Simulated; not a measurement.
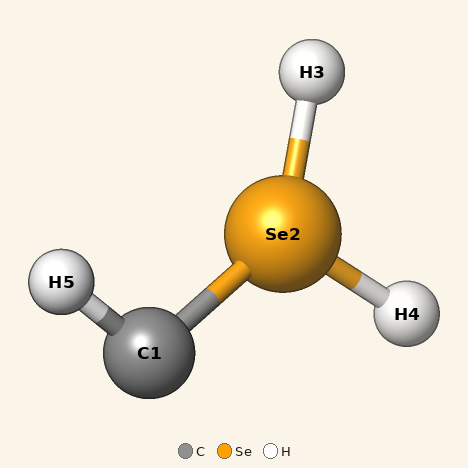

Numbered structure. The species has charge +1 and is a spin singlet. Computed geometry: PBE0-D4/def2-TZVP optimisation. No frequency run is at hand to confirm it as a minimum.

What are the angles Se2–C1–H5, C1–Se2–H3, C1–Se2–H4, H3–Se2–H4?

| angle | degrees |
| --- | --- |
| Se2–C1–H5 | 107.2 |
| C1–Se2–H3 | 139.9 |
| C1–Se2–H4 | 113.2 |
| H3–Se2–H4 | 106.9 |

The PBE0-D4/def2-TZVP run behind this (5 atoms in its input) took 7 s on 2 threads of Intel Xeon Platinum 8488C. The host was shared, so the time is rough. The program was a development build.
